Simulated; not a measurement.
# Where the states of glassy 33SiO₂-40B₂O₃-13K₂O-13CaO (mol %) lie

Glassy 33SiO₂-40B₂O₃-13K₂O-13CaO (mol %). The cell has 55 atoms. It was melted and quenched with a classical force field, then relaxed with the functional used here. An r²SCAN calculation by the program (a plane-wave cutoff of 500 eV and the Γ point alone). The curves show what each element contributes.

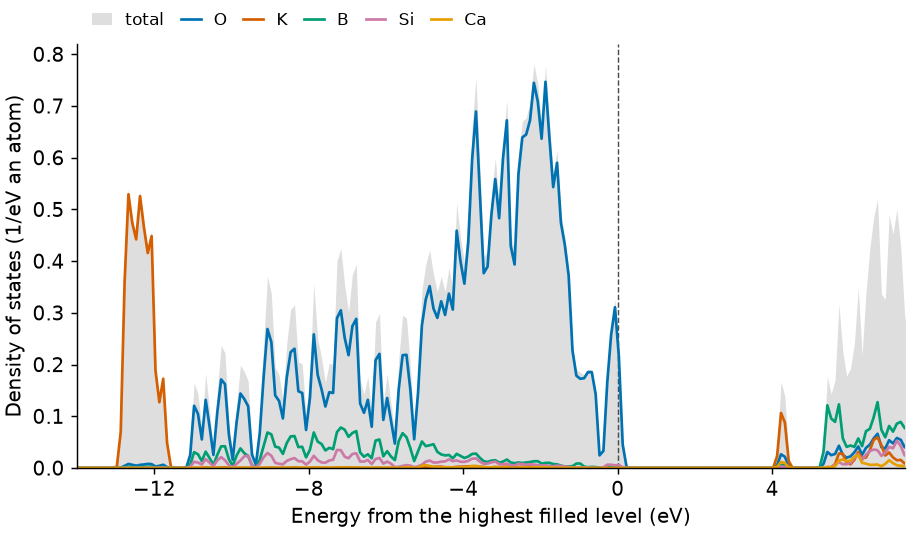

Filled and empty levels are 4.3 eV apart. Only the Γ point was run; other k-points may narrow this a little. The uppermost 1.5 eV of filled states are almost all O p. The coloured curves come from projections on atomic orbitals, which miss part of the empty states. The group between −13.0 and −11.7 eV holds 6 electrons a potassium atom: the K p shell. The lone peak at 4.3 eV is a single level: the Γ point catches only the bottom of that band, and more k-points would fill the empty stretch above it. r²SCAN as a rule gives too small a gap. This cell is one sample of the disorder; single levels at the edges of the gap, and with them its width, differ from sample to sample.

Cost of the run (SCF and DOS, r2SCAN, K4Ca2Si5B12O32, 55 atoms, k-mesh 1×1×1, cutoff 500 eV): 27 s of wall time on 4 threads of Arm Neoverse V1, shared host.
